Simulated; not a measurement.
C$_{2}$H$_{10}$AlClHfO$_{4}$

Input file:

```
crystal:
  periodic: [false, false, false]
  atoms:
    - {symbol: Al, position_ang: [0.269814, -1.021939, 0.576573]}
    - {symbol: C, position_ang: [2.309225, -0.568600, 0.277815]}
    - {symbol: C, position_ang: [-0.167466, -2.897691, 0.369637]}
    - {symbol: Cl, position_ang: [-0.475609, -0.026889, 2.336725]}
    - {symbol: H, position_ang: [1.204796, 0.044917, -0.472995]}
    - {symbol: O, position_ang: [0.041899, 0.184848, -0.760817]}
    - {symbol: Hf, position_ang: [-1.114791, 1.826255, -0.734863]}
    - {symbol: O, position_ang: [-0.315100, 3.097547, 0.489823]}
    - {symbol: O, position_ang: [-1.093422, 2.626076, -2.488829]}
    - {symbol: O, position_ang: [-2.883523, 1.255340, -0.233553]}
    - {symbol: H, position_ang: [2.508058, -0.690761, 1.351031]}
    - {symbol: H, position_ang: [2.851737, 0.347241, 0.018299]}
    - {symbol: H, position_ang: [2.775822, -1.396943, -0.258352]}
    - {symbol: H, position_ang: [0.201275, -3.297539, -0.578894]}
    - {symbol: H, position_ang: [0.260514, -3.500641, 1.175679]}
    - {symbol: H, position_ang: [-1.250669, -3.048814, 0.396842]}
    - {symbol: H, position_ang: [-0.123871, 3.121967, 1.425819]}
    - {symbol: H, position_ang: [-1.465304, 2.917346, -3.315082]}
    - {symbol: H, position_ang: [-3.533484, 1.028382, 0.424943]}
basis:
  gaussian: {orbitals: def2-TZVPP}
hamiltonian: {xc: pbe0, dispersion: d4}
output: {orbitals: {seedname: orbitals}}
```

Command:

```sh
dft run in.yaml --threads 4 --pin off --events-out ev --progress --plain --max-ram 63488MiB --backend cuda --devices 0, --max-vram 37GiB
```

A transition-state structure; geometry: PBE0-D4/def2-TZVP; core potentials replace the inner electrons of Hf.

Theory: RKS PBE0-D4/def2-TZVPP.

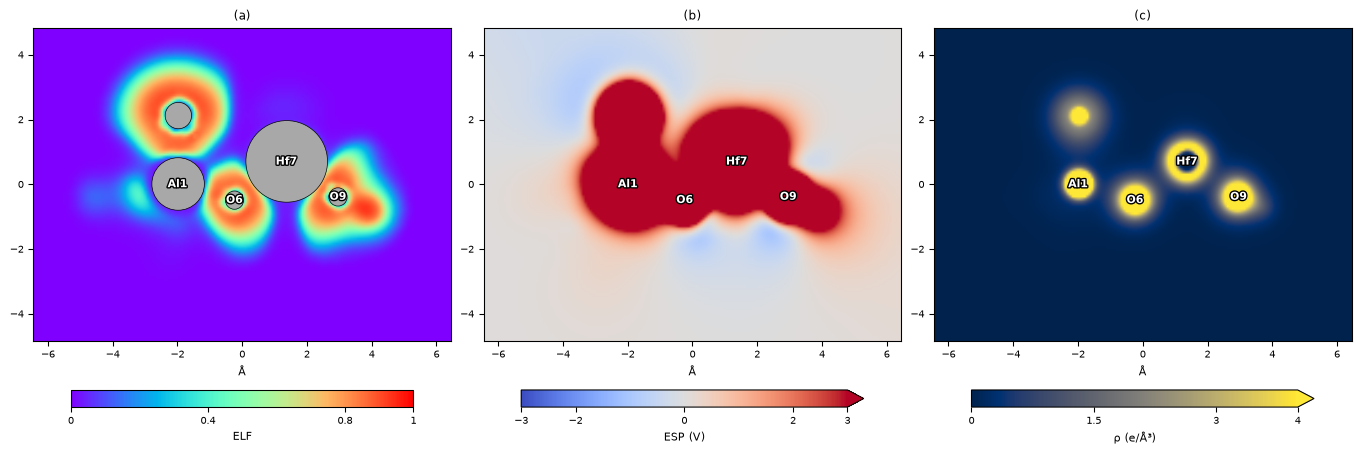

Figure 1. (a) ELF; (b) molecular electrostatic potential; (c) electron density on the plane of atoms O6, Hf7 and O9. Grey discs cover the atomic cores in the ELF map.

### What do the fields say about this system?

The plane passes through Al, O and Hf nuclei. Al–O (1.82 Å): the density is about 0.69 e/Å³ at the midpoint; the ELF peaks at about 0.85 in the valence shell of O, 0.6 Å from its nucleus, and is about 0.50 at the midpoint. Hf–O (1.93 Å): the density is about 0.88 e/Å³ at the midpoint; the ELF peaks at about 0.85 in the valence shell of O, 0.5 Å from its nucleus, and drops to about 0.20 between the two atoms. Hf–O (2.01 Å): ρ at the midpoint is about 0.78 e/Å³; the ELF peaks at about 0.85 in the valence shell of O, 0.6 Å from its nucleus, and drops to about 0.25 between the two atoms. The ELF also peaks beside Cl4, away from the bonds: lone-pair regions. In this plane, outside the dense part of the molecule, the potential is most negative (−1.0 V) near O9.

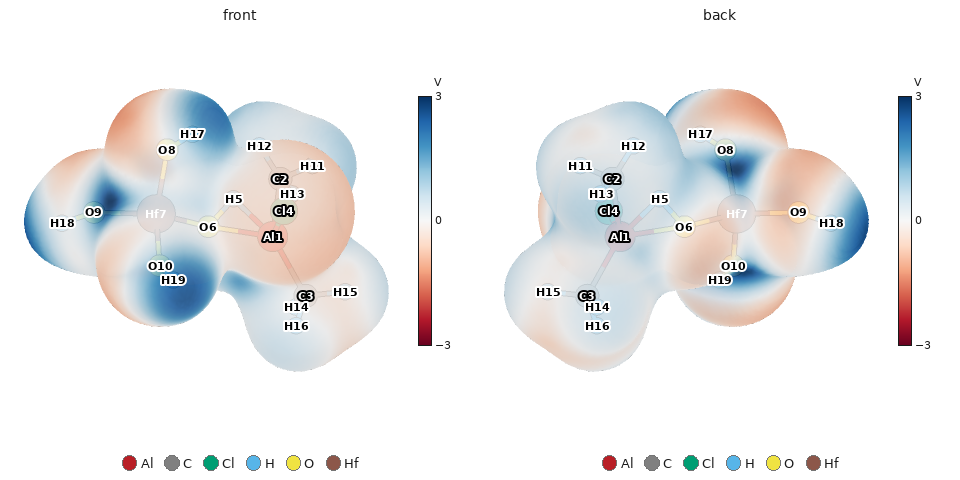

Figure 2. The electrostatic potential painted on the density surface at 0.002 e/bohr³, seen from the front and from behind; red is negative and blue positive.

### Which sites attract a positive test charge, and which a negative one?

A positive charge is drawn to the negative regions and a negative charge to the positive ones. The most negative region (about −1.3 V) lies over O8, the most positive (about +2.7 V) over Hf7 and H18. O8 is a likely acceptor of a hydrogen bond.

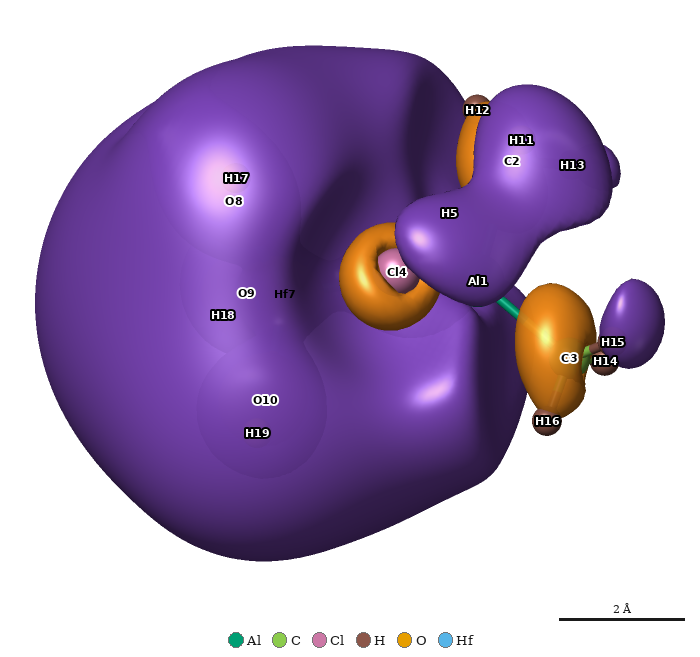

Figure 3. One frontier orbital at ±0.03 Å⁻³ᐟ² (orange and purple are the two phases), seen at a tilt.

### Which orbital is it: HOMO or LUMO?

The LUMO, at −0.24 eV. It lies mainly on Hf7 (about 45 %), H19 (about 5 %), Al1 (about 5 %) and H18 (about 5 %).

The PBE0-D4/def2-TZVPP run behind this (19 atoms in its input) took 2.3 s of wall time on one NVIDIA H100 GPU, with 4 threads of AMD EPYC 7R13. The host and GPU were shared with other jobs. The program was a development build.
